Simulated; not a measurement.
Geometry relaxation of InPH$_{6}$ (charge +1) (part 1 of 2)

System: InPH$_{6}$, charge +1, multiplicity 2.
Method: r2SCAN/def2-SVP, UKS, core potentials def2-SVP.

The geometry comes from this level: PBE0-D4/def2-TZVP. Figures and captions count atoms from 1; the log counts them from 0 in places.

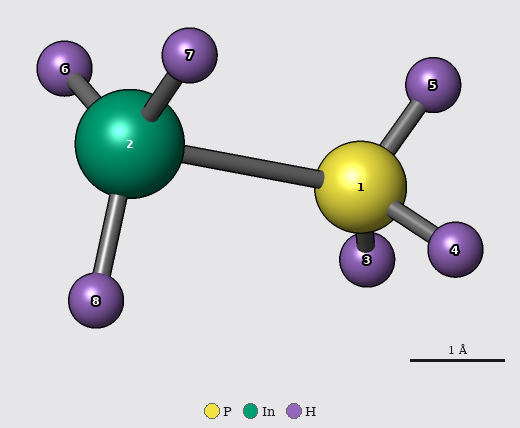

Figure 1. The structure as given in the input (ball-and-stick view, seen at a tilt; atoms are numbered from 1 in the order of the input). Sticks mark near contacts. Bond lengths as drawn: H–In 1.73 Å, H–P 1.41 Å and In–P 2.78 Å.

The input
```yaml
basis:
  gaussian:
    orbitals: def2-SVP
crystal:
  periodic: [false, false, false]
  atoms:
    - {symbol: P, position_ang: [-0.593300, 0.062600, -1.026600]}
    - {symbol: In, position_ang: [0.822000, -0.099900, 1.362800]}
    - {symbol: H, position_ang: [-1.997500, -0.077200, -1.021800]}
    - {symbol: H, position_ang: [-0.318900, -0.855700, -2.062100]}
    - {symbol: H, position_ang: [-0.526800, 1.240500, -1.800800]}
    - {symbol: H, position_ang: [0.023300, 1.240800, 2.111900]}
    - {symbol: H, position_ang: [2.376100, 0.140700, 0.638900]}
    - {symbol: H, position_ang: [0.307400, -1.708800, 1.741800]}
total_charge: 1
hamiltonian:
  xc: r2scan
magnetization:
  spin_polarized: true
  initial_magnetization: 1
relax: {}
```

Command:
```bash
dft run molecule.yaml --threads 1 --pin off --max-ram 3480MiB --events-out events.jsonl --progress --plain --runs-dir runs
```

What the program printed
```
The last accepted step is kept in runs//last_step.txt (removed where the run ends without a failure and the disk answers)
Functional definition: r2SCAN
  name "r2SCAN"
  parameter k0 = 0.174
  parameter k1 = 0.065
  parameter a1 = 4.9479
  exchange = r2scan_x(k0 = k0, k1 = k1, a1 = a1)
  correlation = r2scan_c
871 factors; their error is unknown
mean field evaluation 1: about -14545.7894 eV, gradient 1.6e1 eV
mean field evaluation 2: about -14541.3445 eV, gradient 2.4e1 eV
mean field evaluation 4: about -14546.6895 eV, gradient 8.8e0 eV
mean field evaluation 8: about -14547.6341 eV, gradient 1.3e0 eV
mean field evaluation 16: about -14547.6511 eV, gradient 3.7e-4 eV
mean field evaluation 32: about -14547.6509 eV, gradient 6.4e-6 eV
mean field -14547.65108413 eV, -534.6163165898 hartree, gradient 1.4e-5 eV, S^2 0.766591; 6 other end points of the search recorded, 0 dependent functions left out
the calculation of the forces begins
reference -14547.65110129 eV, -534.6163172204 hartree; 21, 20 occupied and 53, 54 virtual orbitals, 871 factors
relax step   1: F+E_penalty+E_count = -14547.65108413 eV  Δ(F+E_penalty+E_count) = +0.000e0 eV  max|allowed force component| = 2.177e0 eV/Å  Δτ_max = 0.0000 Å  (237 SCF iters, accepted)
these checks for a lower state are left out or cut short: starts, cluster_reference, orbital_swaps, neighbouring_geometries, increment
871 factors; their error is unknown
mean field evaluation 64: about -14548.2091 eV, gradient 2.0e-5 eV
mean field -14548.20910561 eV, -534.6368235008 hartree, gradient 2.0e-5 eV, S^2 0.761914; 1 other end points of the search recorded, 0 dependent functions left out
[... from here on the field's lines of each further geometry are left out, up to the last ...]
relax step   2: F+E_penalty+E_count = -14548.20910561 eV  Δ(F+E_penalty+E_count) = -5.580e-1 eV  max|allowed force component| = 1.320e0 eV/Å  Δτ_max = 0.1947 Å  (49 SCF iters, accepted)
relax step   3: F+E_penalty+E_count = -14548.43693724 eV  Δ(F+E_penalty+E_count) = -2.278e-1 eV  max|allowed force component| = 5.152e-1 eV/Å  Δτ_max = 0.1953 Å  (33 SCF iters, accepted)
relax step   4: F+E_penalty+E_count = -14548.49238268 eV  Δ(F+E_penalty+E_count) = -5.545e-2 eV  max|allowed force component| = 9.293e-2 eV/Å  Δτ_max = 0.1688 Å  (30 SCF iters, accepted)
relax step   5: F+E_penalty+E_count = -14548.49818970 eV  Δ(F+E_penalty+E_count) = -5.807e-3 eV  max|allowed force component| = 5.660e-2 eV/Å  Δτ_max = 0.0811 Å  (31 SCF iters, accepted)
relax step   6: F+E_penalty+E_count = -14548.49997912 eV  Δ(F+E_penalty+E_count) = -1.789e-3 eV  max|allowed force component| = 2.269e-2 eV/Å  Δτ_max = 0.0970 Å  (32 SCF iters, accepted)
relax step   7: F+E_penalty+E_count = -14548.50035777 eV  Δ(F+E_penalty+E_count) = -3.786e-4 eV  max|allowed force component| = 1.146e-2 eV/Å  Δτ_max = 0.0582 Å  (32 SCF iters, accepted)
relax step   8: F+E_penalty+E_count = -14548.50043362 eV  Δ(F+E_penalty+E_count) = -7.585e-5 eV  max|allowed force component| = 1.017e-2 eV/Å  Δτ_max = 0.0091 Å  (28 SCF iters, accepted)
relax step   9: F+E_penalty+E_count = -14548.50093222 eV  Δ(F+E_penalty+E_count) = -4.986e-4 eV  max|allowed force component| = 4.647e-2 eV/Å  Δτ_max = 0.0443 Å  (32 SCF iters, accepted)
relax step  10: F+E_penalty+E_count = -14548.50196503 eV  Δ(F+E_penalty+E_count) = -1.033e-3 eV  max|allowed force component| = 6.216e-2 eV/Å  Δτ_max = 0.0467 Å  (32 SCF iters, accepted)
relax step  11: F+E_penalty+E_count = -14548.50369072 eV  Δ(F+E_penalty+E_count) = -1.726e-3 eV  max|allowed force component| = 7.581e-2 eV/Å  Δτ_max = 0.0558 Å  (31 SCF iters, accepted)
relax step  12: F+E_penalty+E_count = -14548.50594203 eV  Δ(F+E_penalty+E_count) = -2.251e-3 eV  max|allowed force component| = 6.258e-2 eV/Å  Δτ_max = 0.0522 Å  (32 SCF iters, accepted)
relax step  13: F+E_penalty+E_count = -14548.51311903 eV  Δ(F+E_penalty+E_count) = -7.177e-3 eV  max|allowed force component| = 9.318e-2 eV/Å  Δτ_max = 0.1950 Å  (31 SCF iters, accepted)
relax step  14: F+E_penalty+E_count = -14548.50653397 eV  Δ(F+E_penalty+E_count) = +6.585e-3 eV  max|allowed force component| = 3.858e-1 eV/Å  Δτ_max = 0.1903 Å  (35 SCF iters, rejected (line search))
relax step  15: F+E_penalty+E_count = -14548.51797198 eV  Δ(F+E_penalty+E_count) = -4.853e-3 eV  max|allowed force component| = 1.299e-1 eV/Å  Δτ_max = 0.0915 Å  (32 SCF iters, accepted)
relax step  16: F+E_penalty+E_count = -14548.51970717 eV  Δ(F+E_penalty+E_count) = -1.735e-3 eV  max|allowed force component| = 7.893e-2 eV/Å  Δτ_max = 0.0975 Å  (33 SCF iters, accepted)
relax step  17: F+E_penalty+E_count = -14548.51068867 eV  Δ(F+E_penalty+E_count) = +9.018e-3 eV  max|allowed force component| = 2.082e-1 eV/Å  Δτ_max = 0.0850 Å  (33 SCF iters, rejected (line search))
relax step  18: F+E_penalty+E_count = -14548.52095699 eV  Δ(F+E_penalty+E_count) = -1.250e-3 eV  max|allowed force component| = 3.246e-2 eV/Å  Δτ_max = 0.0417 Å  (33 SCF iters, accepted)
relax step  19: F+E_penalty+E_count = -14548.52107000 eV  Δ(F+E_penalty+E_count) = -1.130e-4 eV  max|allowed force component| = 1.329e-2 eV/Å  Δτ_max = 0.0142 Å  (32 SCF iters, accepted)
the calculation of the forces begins
reference -14548.52112160 eV, -534.6482898771 hartree; 21, 20 occupied and 53, 54 virtual orbitals, 871 factors
relax step  20: F+E_penalty+E_count = -14548.52110436 eV  Δ(F+E_penalty+E_count) = -3.437e-5 eV  max|allowed force component| = 6.339e-3 eV/Å  Δτ_max = 0.0051 Å  (28 SCF iters, accepted)
871 factors; their error is unknown
mean field evaluation 192: about -14548.5314 eV, gradient 5.2e-2 eV
```

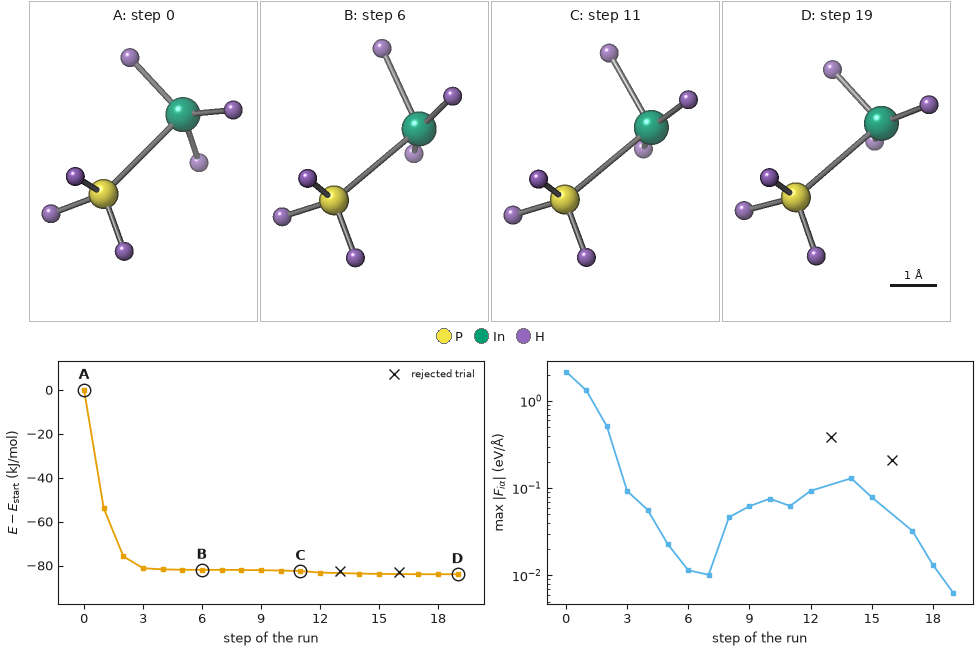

Figure 2. Frames of the relaxation (ball-and-stick view, seen at an oblique angle) above the curves, on which the letters mark them (the first geometry is step 0 here and step 1 in the log).

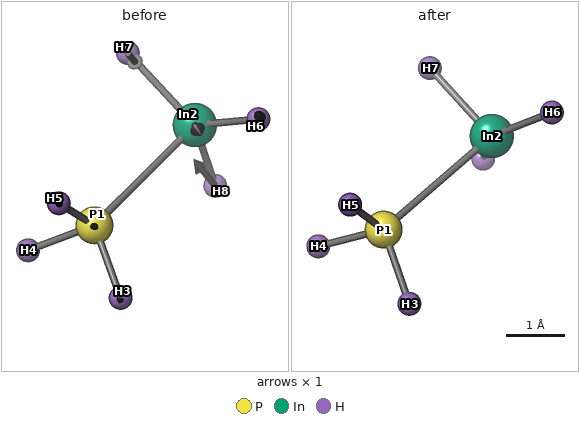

Figure 3. Before (left) and after (right) the relaxation, at one scale (ball-and-stick view, seen at an oblique angle). The black arrows give the displacements, at true length. The largest moves after the best rigid fit, 0.62 Å, are those of H7 and H8. By element the largest moves are H 0.62 Å, In 0.36 Å, P 0.11 Å. Distances before and after: In2–H7 1.731 → 1.901 Å, P1–In2 2.782 → 2.711 Å, In2–H6 1.731 → 1.682 Å, In2–H8 1.731 → 1.766 Å. Among the angles that change: H7–In2–H8 119.2° → 64.6°, H6–In2–H8 119.2° → 145.9°, P1–In2–H6 95.3° → 106.9°. Over 19 geometry steps the energy falls by 83.9 kJ/mol. The largest force component goes from 2.2 to 0.0063 eV/Å. The line search rejected the trial steps at points 13, 16 (counted from 0) and went back. (Atoms are counted from 1 in the order of the input.)

```
mean field -14548.52110436 eV, -534.6482892436 hartree, gradient 1.3e-5 eV, S^2 0.765774; 1 other end points of the search recorded, 0 dependent functions left out
the calculation of the forces begins
reference -14548.52112160 eV, -534.6482898771 hartree; 21, 20 occupied and 53, 54 virtual orbitals, 871 factors
Total energy: -14548.52112160 eV, -534.6482898771 hartree
Atom 0 at    -0.685635     0.081489    -1.076777 Å, force     0.006339     0.002057    -0.004828 eV/Å
Atom 1 at     0.511615     0.101639     1.355752 Å, force    -0.000066     0.000144    -0.001642 eV/Å
Atom 2 at    -2.086669    -0.121879    -1.059294 Å, force    -0.000775    -0.000602    -0.000294 eV/Å
Atom 3 at    -0.263728    -0.890550    -2.015347 Å, force    -0.002748     0.001993     0.005212 eV/Å
Atom 4 at    -0.584883     1.277917    -1.827148 Å, force    -0.001747    -0.003342     0.001749 eV/Å
Atom 5 at     0.043547     1.525268     2.120475 Å, force    -0.001606     0.001799     0.001375 eV/Å
Atom 6 at     2.280372    -0.416204     0.890047 Å, force     0.001057    -0.000687     0.000071 eV/Å
Atom 7 at     0.877681    -1.614680     1.556393 Å, force    -0.000455    -0.001362    -0.001644 eV/Å
Dipole moment:    -0.228229    -0.087236    -0.643385 e Å
```

Trajectory as extended XYZ (Å, eV, eV/Å), 20 frames, from step=1 to step=20
```
8
Properties=species:S:1:pos:R:3:forces:R:3 step=1 energy=-14547.65108
P    -0.5933    0.0626   -1.0266   -0.1767   0.0091  -0.1968
In    0.8220   -0.0999    1.3628   -2.1765  -0.2571   0.3574
H    -1.9975   -0.0772   -1.0218   -0.1589  -0.0428   0.2130
H    -0.3189   -0.8557   -2.0621    0.1673  -0.2187  -0.0061
H    -0.5268    1.2405   -1.8008    0.1231   0.2391   0.0547
H     0.0233    1.2408    2.1119    0.5010   0.6561  -0.0873
H     2.3761    0.1407    0.6389    1.1075   0.1201  -0.1009
H     0.3074   -1.7088    1.7418    0.6132  -0.5057  -0.2339
8
Properties=species:S:1:pos:R:3:forces:R:3 step=2 energy=-14548.20911
P    -0.6201    0.0634   -1.0553   -0.0369   0.0234  -0.2149
In    0.6282   -0.1178    1.3563   -1.3200  -0.2004   0.5906
H    -2.0257   -0.0826   -1.0016   -0.0638  -0.0128   0.0522
H    -0.3052   -0.8800   -2.0628    0.0329  -0.0521   0.0322
H    -0.5177    1.2664   -1.7948    0.0237   0.0469   0.0468
H     0.1173    1.4051    2.0902    0.5221  -0.2864  -0.3226
H     2.3856    0.1304    0.7293    0.3915   0.0328   0.0458
H     0.4299   -1.8419    1.6827    0.4505   0.4485  -0.2299
8
Properties=species:S:1:pos:R:3:forces:R:3 step=3 energy=-14548.43694
P    -0.6408    0.0654   -1.0886   -0.0535  -0.0005  -0.0366
In    0.4364   -0.1400    1.3859   -0.1597  -0.0676   0.4267
H    -2.0471   -0.0847   -1.0016   -0.0061   0.0132  -0.1095
H    -0.3035   -0.8965   -2.0744   -0.0290   0.0351   0.0461
H    -0.5192    1.2852   -1.8014   -0.0205  -0.0507   0.0364
H     0.2389    1.4566    2.0606    0.1358  -0.4480  -0.2648
H     2.3696    0.1180    0.8194    0.0901   0.0033   0.0449
H     0.5579   -1.8609    1.6443    0.0429   0.5152  -0.1433
8
Properties=species:S:1:pos:R:3:forces:R:3 step=4 energy=-14548.49238
P    -0.6951    0.0599   -1.0880   -0.0537  -0.0101   0.0417
In    0.4262   -0.1426    1.3990    0.0002  -0.0088   0.0669
H    -2.1065   -0.0821   -1.0689    0.0475   0.0102  -0.0425
H    -0.3285   -0.9014   -2.0631   -0.0153   0.0478   0.0128
H    -0.5443    1.2824   -1.7894   -0.0057  -0.0519   0.0009
H     0.2890    1.4453    1.9981    0.0284  -0.0751  -0.0659
H     2.4480    0.1070    0.9684   -0.0136  -0.0050   0.0304
H     0.6035   -1.8255    1.5880    0.0124   0.0929  -0.0443
```

Run time: the run behind this (8 atoms in its input) took 2.6 min on one thread of Arm Neoverse V2. The host was shared, and the program was a development build.
